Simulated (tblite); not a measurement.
**Geometry relaxation, with input and output: C6H8OS2Si (part 1 of 3)**

- system: C6H8OS2Si, SMILES CSc1csc([SiH2]C=O)c1
- method: GFN2-xTB geometry optimisation, gas phase (tblite 0.8.0)

It belongs to a series of runs on one base structure; here: constitutional isomer.

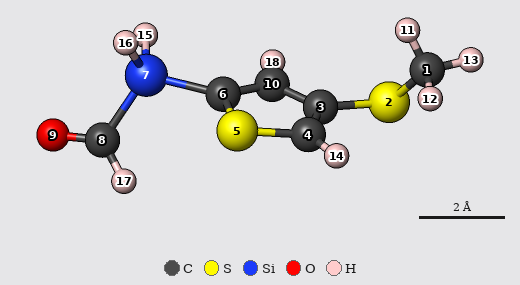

The input geometry (ball-and-stick view, seen at a tilt; atoms are numbered from 1 in the order of the input). Bond lengths as drawn: C–C 1.39 to 1.41 Å, C–H 1.07 to 1.10 Å, C–O 1.22 Å, C–S 1.71 to 1.80 Å, C–Si 1.87 to 1.89 Å and H–Si 1.49 to 1.50 Å.

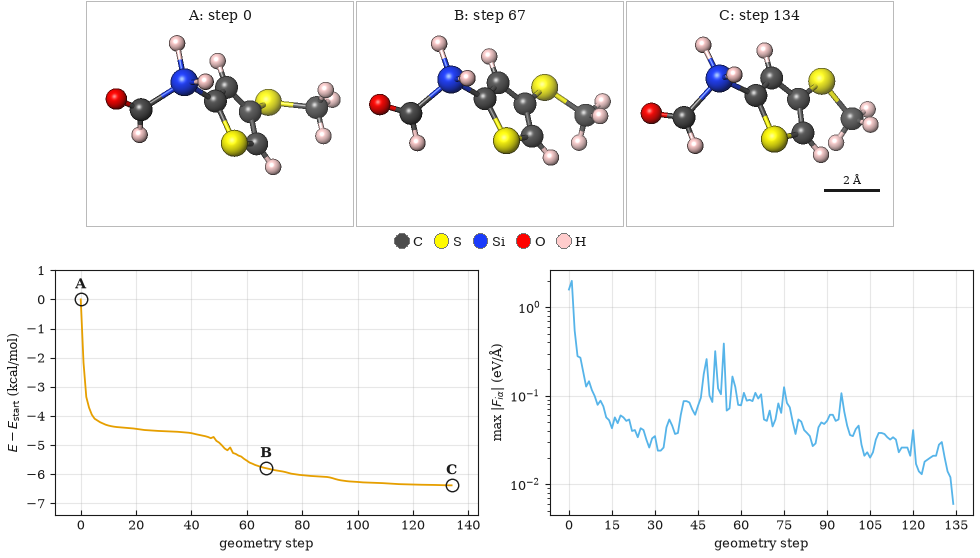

Frames of the relaxation (ball-and-stick view, seen at a tilt) above the curves, on which the letters mark them (steps are counted from 0).

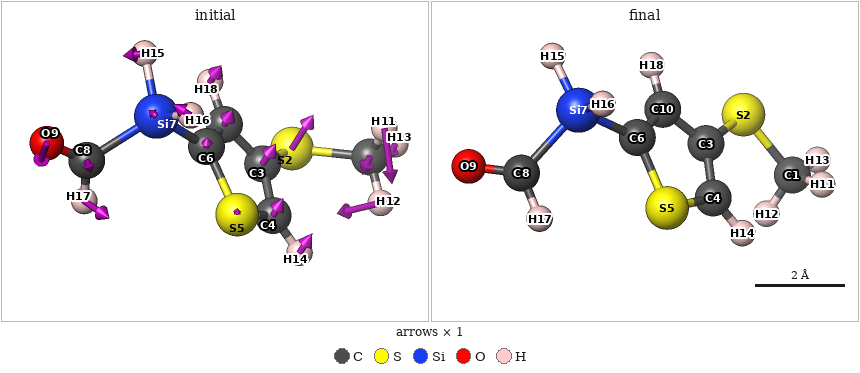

Before (left) and after (right) the relaxation, at one scale (ball-and-stick view, seen at a tilt). The pink arrows give the displacements, at true length. Over 134 geometry steps the energy falls by 6.38 kcal/mol. The largest force component goes from 1.6 to 0.006 eV/Å. The atom that moves furthest after the best rigid fit is H11 (1.30 Å). Largest moves by element: H 1.30 Å, O 1.06 Å, S 1.05 Å, C 0.63 Å, Si 0.23 Å. Among the contacts that change: Si7–C8 1.874 → 1.924 Å, Si7–H16 1.500 → 1.466 Å, Si7–H15 1.488 → 1.458 Å, C3–C4 1.387 → 1.362 Å. Among the angles that change: H15–Si7–H16 106.6° → 113.5°, C6–Si7–C8 111.3° → 104.7°, C8–Si7–H16 112.2° → 106.6°. (Atoms are counted from 1 in the order of the input.)

The input and output of the run follow.

## Input
```
{"job": {"kind": "relax", "xc": "GFN2-xTB", "basis": "xTB"}, "charge": 0, "multiplicity": 1}
C     -3.872800    -0.246100     0.129600
S     -2.614700    -1.221600    -0.705700
C     -1.166800    -0.283100    -0.331500
C     -1.009200     1.061900    -0.631000
S      0.524400     1.627300    -0.120300
C      0.984200     0.075800     0.453900
Si     2.720700    -0.048200     1.190400
C      4.036900     0.169900    -0.125600
O      5.212300    -0.019800     0.154200
C     -0.029400    -0.852200     0.280100
H     -3.637600    -0.106800     1.185200
H     -3.992800     0.730700    -0.346300
H     -4.844300    -0.764900     0.073900
H     -1.700700     1.728200    -1.103400
H      2.806300    -1.379900     1.848000
H      2.834200     0.975500     2.281100
H      3.684800     0.456500    -1.130500
H      0.056000    -1.896800     0.572800
```

The first line tells a small driver script what to run in tblite; the rest is the geometry in Å.

Run as:
```bash
OMP_NUM_THREADS=1 python <driver script> task.json out
```

## The program's output
```
step      E/eV     max force
  0    -792.70283    2.014
  1    -792.79674    2.003
  2    -792.84786    0.564
  3    -792.86384    0.343
  4    -792.87430    0.284
  5    -792.88030    0.194
  6    -792.88298    0.133
  7    -792.88556    0.157
  8    -792.88749    0.128
  9    -792.88924    0.134
 10    -792.89051    0.098
 11    -792.89147    0.093
 12    -792.89219    0.081
 13    -792.89274    0.059
 14    -792.89310    0.055
 15    -792.89340    0.053
 16    -792.89371    0.065
 17    -792.89405    0.054
 18    -792.89441    0.061
 19    -792.89486    0.059
 20    -792.89544    0.066
 21    -792.89613    0.076
 22    -792.89674    0.052
 23    -792.89715    0.041
 24    -792.89745    0.036
 25    -792.89775    0.044
 26    -792.89807    0.042
 27    -792.89834    0.039
 28    -792.89853    0.027
 29    -792.89869    0.039
 30    -792.89885    0.038
 31    -792.89900    0.032
 32    -792.89915    0.037
 33    -792.89930    0.034
 34    -792.89951    0.049
 35    -792.89980    0.055
 36    -792.90014    0.053
 37    -792.90047    0.038
 38    -792.90080    0.044
 39    -792.90122    0.067
 40    -792.90184    0.089
 41    -792.90274    0.091
 42    -792.90377    0.097
 43    -792.90472    0.091
 44    -792.90551    0.075
 45    -792.90636    0.079
 46    -792.90757    0.102
 47    -792.90930    0.181
 48    -792.90751    0.338
 49    -792.91325    0.113
 50    -792.91593    0.102
 51    -792.91998    0.378
 52    -792.92465    0.149
 53    -792.92732    0.134
 54    -792.92307    0.459
 55    -792.93131    0.078
 56    -792.93271    0.077
 57    -792.93522    0.197
 58    -792.93669    0.136
 59    -792.94006    0.104
 60    -792.94271    0.086
 61    -792.94562    0.121
 62    -792.94724    0.109
 63    -792.94916    0.098
 64    -792.95061    0.097
 65    -792.95189    0.111
 66    -792.95310    0.097
 67    -792.95404    0.106
 68    -792.95497    0.069
 69    -792.95582    0.061
 70    -792.95683    0.080
 71    -792.95758    0.056
 72    -792.95823    0.056
 73    -792.95890    0.088
 74    -792.95982    0.081
 75    -792.96100    0.156
 76    -792.96209    0.105
 77    -792.96274    0.094
 78    -792.96353    0.060
 79    -792.96390    0.049
 80    -792.96430    0.068
 81    -792.96473    0.063
 82    -792.96516    0.051
 83    -792.96549    0.038
 84    -792.96573    0.044
 85    -792.96594    0.035
 86    -792.96618    0.037
 87    -792.96641    0.046
 88    -792.96667    0.054
 89    -792.96706    0.053
 90    -792.96776    0.067
 91    -792.96884    0.072
 92    -792.97012    0.074
 93    -792.97122    0.070
 94    -792.97204    0.072
 95    -792.97263    0.123
 96    -792.97320    0.077
 97    -792.97364    0.055
 98    -792.97387    0.042
 99    -792.97408    0.048
100    -792.97442    0.052
101    -792.97481    0.053
102    -792.97510    0.031
103    -792.97524    0.023
104    -792.97533    0.025
105    -792.97543    0.022
106    -792.97558    0.027
107    -792.97573    0.040
108    -792.97596    0.049
109    -792.97618    0.047
110    -792.97644    0.040
111    -792.97672    0.042
112    -792.97704    0.038
113    -792.97733    0.035
114    -792.97755    0.035
115    -792.97770    0.026
116    -792.97783    0.030
117    -792.97796    0.028
118    -792.97812    0.034
119    -792.97828    0.027
120    -792.97840    0.054
121    -792.97849    0.023
122    -792.97855    0.019
123    -792.97860    0.016
124    -792.97864    0.021
125    -792.97870    0.024
126    -792.97876    0.026
127    -792.97884    0.026
128    -792.97893    0.029
129    -792.97906    0.034
130    -792.97921    0.036
131    -792.97935    0.025
132    -792.97944    0.017
133    -792.97948    0.013
134    -792.97949    0.007
```

## Trajectory as extended XYZ (Å, eV, eV/Å), 27 of the 135 frames kept, from step=0 to step=134
```
18
Properties=species:S:1:pos:R:3:forces:R:3 step=0 energy=-792.70283
C    -3.8728   -0.2461    0.1296   -0.9090   0.4630   0.3010
S    -2.6147   -1.2216   -0.7057    0.0530  -0.3050  -0.1090
C    -1.1668   -0.2831   -0.3315    0.0820   0.8500  -0.1630
C    -1.0092    1.0619   -0.6310   -0.0320  -0.9990   0.3020
S     0.5244    1.6273   -0.1203   -0.3470   0.2930  -0.2450
C     0.9842    0.0758    0.4539    0.0590  -0.8380   0.0950
Si    2.7207   -0.0482    1.1904   -1.1670  -0.4210   1.5860
C     4.0369    0.1699   -0.1256    1.4590  -0.2330   0.3750
O     5.2123   -0.0198    0.1542   -1.2480   0.3360  -0.7870
C    -0.0294   -0.8522    0.2801    0.7310   0.4910   0.1000
H    -3.6376   -0.1068    1.1852    0.1690  -0.0690  -0.1150
H    -3.9928    0.7307   -0.3463    0.1090  -0.1520   0.0220
H    -4.8443   -0.7649    0.0739    0.5510   0.0160  -0.1410
H    -1.7007    1.7282   -1.1034   -0.0410  -0.0250   0.0130
H     2.8063   -1.3799    1.8480    0.0870   0.3120  -0.2920
H     2.8342    0.9755    2.2811    0.0730  -0.2640  -0.5330
H     3.6848    0.4565   -1.1305    0.4580   0.0450  -0.2700
H     0.0560   -1.8968    0.5728   -0.0860   0.5000  -0.1380
18
Properties=species:S:1:pos:R:3:forces:R:3 step=5 energy=-792.88030
C    -3.8927   -0.2283    0.1394   -0.0250   0.0270  -0.0020
S    -2.6182   -1.2271   -0.6973   -0.0020  -0.0550   0.0460
C    -1.1665   -0.2800   -0.3327   -0.0200   0.0900  -0.0310
C    -1.0165    1.0433   -0.6248   -0.0450  -0.0230  -0.0020
S     0.5117    1.6337   -0.1308   -0.0330   0.1090  -0.0620
C     0.9929    0.0701    0.4521   -0.0050   0.0190   0.0000
Si    2.6773   -0.0706    1.2550    0.0460  -0.0860  -0.0500
C     4.0313    0.1633   -0.1037   -0.0410   0.0060  -0.0970
O     5.2014   -0.0070    0.1148    0.0400  -0.0100   0.0690
C    -0.0141   -0.8324    0.2754    0.0240   0.0170  -0.0070
H    -3.6237   -0.1090    1.1853    0.0100   0.0210  -0.0290
H    -3.9884    0.7361   -0.3509    0.0000  -0.0090   0.0240
H    -4.8280   -0.7779    0.0602    0.1100   0.0050  -0.0370
H    -1.7026    1.7162   -1.0980   -0.0750  -0.0400   0.0060
H     2.8157   -1.3912    1.8422    0.0340  -0.1850   0.0470
H     2.8408    0.9753    2.2585    0.0360   0.1060   0.0240
H     3.7211    0.4570   -1.1342   -0.0720   0.0080   0.0900
H     0.0497   -1.8652    0.5643    0.0160  -0.0020   0.0130
18
Properties=species:S:1:pos:R:3:forces:R:3 step=10 energy=-792.89051
C    -3.8871   -0.2235    0.1383    0.0330  -0.0240  -0.0140
S    -2.6146   -1.2358   -0.6827    0.0470   0.0150   0.0140
C    -1.1671   -0.2760   -0.3347    0.0290  -0.0060   0.0110
C    -1.0268    1.0465   -0.6272   -0.0040  -0.0100  -0.0070
S     0.5032    1.6475   -0.1432    0.0090  -0.0530   0.0200
C     0.9952    0.0822    0.4502   -0.0130   0.0220  -0.0100
Si    2.6802   -0.0917    1.2639   -0.0290   0.0050  -0.0250
C     4.0284    0.1562   -0.1019   -0.0230  -0.0210   0.0540
O     5.2002   -0.0051    0.1200   -0.0420   0.0080  -0.0290
C    -0.0099   -0.8230    0.2719    0.0260   0.0440   0.0100
H    -3.6198   -0.1023    1.1830   -0.0110   0.0220   0.0210
H    -3.9874    0.7400   -0.3501    0.0220  -0.0010  -0.0280
H    -4.8116   -0.7834    0.0496   -0.0270   0.0010   0.0090
H    -1.7262    1.7071   -1.0976   -0.0400   0.0010   0.0000
H     2.8242   -1.4259    1.8468   -0.0140   0.0530  -0.0330
H     2.8500    0.9859    2.2477    0.0160  -0.0790  -0.0560
H     3.7070    0.4630   -1.1239   -0.0030  -0.0030   0.0610
H     0.0535   -1.8556    0.5649    0.0250   0.0260   0.0020
18
Properties=species:S:1:pos:R:3:forces:R:3 step=15 energy=-792.89340
C    -3.8818   -0.2245    0.1371    0.0030   0.0000   0.0010
S    -2.6056   -1.2393   -0.6749   -0.0190  -0.0180   0.0120
C    -1.1635   -0.2742   -0.3335   -0.0120  -0.0130   0.0060
C    -1.0302    1.0478   -0.6294    0.0050   0.0060   0.0080
S     0.5001    1.6513   -0.1463   -0.0080   0.0290  -0.0060
C     0.9956    0.0904    0.4482    0.0000   0.0160  -0.0110
Si    2.6754   -0.0990    1.2595   -0.0070   0.0070   0.0300
C     4.0223    0.1511   -0.0948    0.0210   0.0020  -0.0080
O     5.1957   -0.0052    0.1199    0.0120  -0.0160   0.0080
C    -0.0059   -0.8168    0.2729   -0.0070  -0.0050  -0.0050
H    -3.6217   -0.0954    1.1834    0.0000   0.0060  -0.0010
H    -3.9805    0.7372   -0.3560    0.0220  -0.0120  -0.0280
H    -4.8078   -0.7830    0.0482   -0.0050   0.0000   0.0030
H    -1.7399    1.7022   -1.0954    0.0150  -0.0020   0.0100
H     2.8224   -1.4292    1.8419   -0.0290  -0.0100  -0.0090
H     2.8578    0.9755    2.2368    0.0130  -0.0090   0.0240
H     3.6971    0.4657   -1.1094   -0.0230   0.0210  -0.0430
H     0.0619   -1.8481    0.5668    0.0180  -0.0020   0.0100
18
Properties=species:S:1:pos:R:3:forces:R:3 step=21 energy=-792.89613
C    -3.8769   -0.2267    0.1345   -0.0130   0.0090  -0.0100
S    -2.6011   -1.2572   -0.6551    0.0350  -0.0200   0.0270
C    -1.1639   -0.2780   -0.3278    0.0130   0.0200  -0.0040
C    -1.0373    1.0453   -0.6252   -0.0190   0.0040  -0.0030
S     0.4902    1.6629   -0.1509   -0.0140   0.0080  -0.0080
C     0.9971    0.1076    0.4420    0.0060  -0.0310   0.0360
Si    2.6702   -0.0992    1.2621    0.0440   0.0020  -0.0450
C     4.0177    0.1507   -0.0963   -0.0470   0.0170  -0.0160
O     5.1902   -0.0165    0.1145   -0.0170  -0.0020  -0.0410
C     0.0016   -0.8082    0.2732    0.0100  -0.0070   0.0170
H    -3.6236   -0.0804    1.1812    0.0000   0.0140  -0.0410
H    -3.9562    0.7236   -0.3844   -0.0280  -0.0100   0.0250
H    -4.8082   -0.7790    0.0502    0.0260   0.0220  -0.0080
H    -1.7480    1.7000   -1.0878   -0.0210  -0.0050  -0.0050
H     2.7929   -1.4393    1.8280   -0.0180  -0.0030  -0.0090
H     2.8770    0.9577    2.2512   -0.0040   0.0130   0.0390
H     3.6841    0.4789   -1.1088    0.0540  -0.0170   0.0500
H     0.0855   -1.8360    0.5746   -0.0080  -0.0130  -0.0050
18
Properties=species:S:1:pos:R:3:forces:R:3 step=26 energy=-792.89807
C    -3.8720   -0.2276    0.1280    0.0050   0.0080  -0.0040
S    -2.5906   -1.2738   -0.6321   -0.0050   0.0140   0.0050
C    -1.1609   -0.2791   -0.3228    0.0030  -0.0140   0.0170
C    -1.0451    1.0446   -0.6223    0.0100  -0.0170   0.0050
S     0.4818    1.6697   -0.1532    0.0100  -0.0250   0.0230
C     0.9987    0.1173    0.4457   -0.0060   0.0220   0.0000
Si    2.6730   -0.0963    1.2623   -0.0250   0.0130   0.0130
C     4.0125    0.1533   -0.0994    0.0410  -0.0050   0.0010
O     5.1850   -0.0267    0.1012    0.0180  -0.0130   0.0040
C     0.0081   -0.8036    0.2777    0.0030   0.0100   0.0060
H    -3.6237   -0.0649    1.1720    0.0040   0.0130   0.0170
H    -3.9482    0.7160   -0.4008   -0.0090   0.0190  -0.0270
H    -4.8052   -0.7740    0.0477   -0.0050  -0.0270  -0.0130
H    -1.7602    1.6959   -1.0839   -0.0070  -0.0210   0.0030
H     2.7679   -1.4456    1.8140    0.0120   0.0080  -0.0120
H     2.8883    0.9448    2.2695   -0.0070  -0.0140  -0.0030
H     3.6837    0.4880   -1.1070   -0.0260   0.0180  -0.0280
H     0.0980   -1.8318    0.5783   -0.0170   0.0120  -0.0070
18
Properties=species:S:1:pos:R:3:forces:R:3 step=31 energy=-792.89900
C    -3.8707   -0.2242    0.1239   -0.0040  -0.0010  -0.0050
S    -2.5863   -1.2793   -0.6179   -0.0100   0.0010  -0.0120
C    -1.1590   -0.2818   -0.3157   -0.0050   0.0040   0.0010
C    -1.0471    1.0409   -0.6191   -0.0060   0.0120   0.0090
S     0.4772    1.6723   -0.1496   -0.0110   0.0240  -0.0030
C     0.9988    0.1245    0.4499    0.0060  -0.0140   0.0010
Si    2.6736   -0.0922    1.2616    0.0230  -0.0080   0.0020
C     4.0153    0.1550   -0.1023   -0.0150   0.0020   0.0010
O     5.1868   -0.0364    0.0925   -0.0060  -0.0020  -0.0120
C     0.0119   -0.8002    0.2830   -0.0030  -0.0130   0.0060
H    -3.6246   -0.0513    1.1677   -0.0220   0.0160  -0.0150
H    -3.9472    0.7139   -0.4165   -0.0060  -0.0140  -0.0050
H    -4.8011   -0.7771    0.0429    0.0060   0.0060   0.0080
H    -1.7680    1.6859   -1.0800    0.0020   0.0020  -0.0010
H     2.7583   -1.4464    1.8019    0.0220  -0.0040  -0.0060
H     2.8922    0.9350    2.2809   -0.0020   0.0040  -0.0030
H     3.6802    0.4964   -1.1079    0.0160   0.0030   0.0130
H     0.1009   -1.8285    0.5797    0.0140  -0.0190   0.0210
18
Properties=species:S:1:pos:R:3:forces:R:3 step=36 energy=-792.90014
C    -3.8725   -0.2196    0.1149   -0.0140  -0.0060  -0.0120
S    -2.5851   -1.2825   -0.6079    0.0260  -0.0110   0.0210
C    -1.1579   -0.2852   -0.3036    0.0060  -0.0050   0.0030
C    -1.0531    1.0381   -0.6081    0.0080  -0.0140   0.0070
S     0.4684    1.6777   -0.1408    0.0240  -0.0460   0.0120
C     1.0012    0.1287    0.4553   -0.0190   0.0070   0.0050
Si    2.6808   -0.0903    1.2611   -0.0420  -0.0040  -0.0100
C     4.0169    0.1579   -0.1059    0.0170   0.0020  -0.0080
O     5.1875   -0.0516    0.0763    0.0000  -0.0040   0.0110
C     0.0163   -0.8003    0.2938   -0.0010   0.0110  -0.0050
H    -3.6377   -0.0228    1.1569    0.0180   0.0000  -0.0120
H    -3.9520    0.7064   -0.4443   -0.0220   0.0050  -0.0140
H    -4.7966   -0.7820    0.0407   -0.0400   0.0070   0.0010
H    -1.7774    1.6745   -1.0757    0.0120   0.0120   0.0160
H     2.7651   -1.4511    1.7832    0.0250  -0.0140   0.0090
H     2.8955    0.9257    2.2920    0.0100   0.0070  -0.0080
H     3.6811    0.5117   -1.1054   -0.0110   0.0190  -0.0150
H     0.1107   -1.8290    0.5926    0.0050   0.0330  -0.0010
18
Properties=species:S:1:pos:R:3:forces:R:3 step=41 energy=-792.90274
C    -3.8869   -0.2137    0.0901    0.0020   0.0090  -0.0020
S    -2.5799   -1.2934   -0.5802   -0.0780  -0.0070   0.0330
C    -1.1574   -0.2927   -0.2797   -0.0180   0.0050   0.0100
C    -1.0583    1.0307   -0.5832    0.0150   0.0210  -0.0220
S     0.4628    1.6751   -0.1210   -0.0010   0.0650  -0.0290
C     1.0010    0.1325    0.4716    0.0420  -0.0130   0.0130
Si    2.6869   -0.0925    1.2573    0.0870  -0.0150   0.0200
C     4.0205    0.1655   -0.1162   -0.0280  -0.0050   0.0070
O     5.1863   -0.0811    0.0511   -0.0420   0.0170  -0.0020
C     0.0210   -0.8002    0.3132    0.0010  -0.0150   0.0230
H    -3.6559    0.0308    1.1234    0.0080  -0.0160  -0.0290
H    -3.9780    0.6902   -0.5046    0.0050  -0.0340  -0.0220
H    -4.8084   -0.7854    0.0386    0.0250   0.0030  -0.0040
H    -1.7832    1.6620   -1.0561    0.0030   0.0260   0.0280
H     2.8012   -1.4637    1.7535   -0.0120   0.0380   0.0050
H     2.9048    0.9131    2.3015    0.0070  -0.0270  -0.0440
H     3.6836    0.5514   -1.1050    0.0170   0.0140   0.0200
H     0.1311   -1.8223    0.6207   -0.0340  -0.0660  -0.0050
18
Properties=species:S:1:pos:R:3:forces:R:3 step=46 energy=-792.90757
C    -3.9101   -0.1996    0.0354    0.0090   0.0100   0.0050
S    -2.5795   -1.3250   -0.4923    0.0870   0.0520   0.0090
C    -1.1570   -0.3068   -0.2198   -0.0060   0.0240   0.0150
C    -1.0693    1.0159   -0.5369   -0.0130  -0.0100   0.0330
S     0.4489    1.6839   -0.0904    0.0120  -0.0950  -0.0070
C     1.0104    0.1459    0.5048   -0.0380  -0.0560  -0.0220
Si    2.7138   -0.0976    1.2501   -0.0570  -0.0080  -0.0430
C     4.0171    0.1818   -0.1392    0.0600   0.0180  -0.0220
O     5.1692   -0.1423   -0.0104   -0.0200   0.0260  -0.0230
C     0.0365   -0.7986    0.3644   -0.0390   0.0000  -0.0230
H    -3.6909    0.1475    1.0415   -0.0320   0.0320  -0.0390
H    -4.0128    0.6349   -0.6533    0.0440  -0.0520   0.0160
H    -4.8218   -0.7890    0.0327    0.0190  -0.0070   0.0080
H    -1.8040    1.6446   -0.9996    0.0090  -0.0070   0.0320
H     2.8440   -1.4827    1.6884   -0.0160  -0.0340   0.0510
H     2.9422    0.8677    2.3221    0.0430   0.0460   0.0180
H     3.6893    0.6471   -1.0957   -0.0020   0.0140   0.0230
H     0.1653   -1.8215    0.6733   -0.0610   0.0470  -0.0300
```

Timing: the GFN2-xTB geometry optimisation behind this (18 atoms in its input) took 1.2 s (wall time) on one thread of Arm Neoverse V2, with a peak memory of 0.18 GiB. The host was shared, so the time is rough.
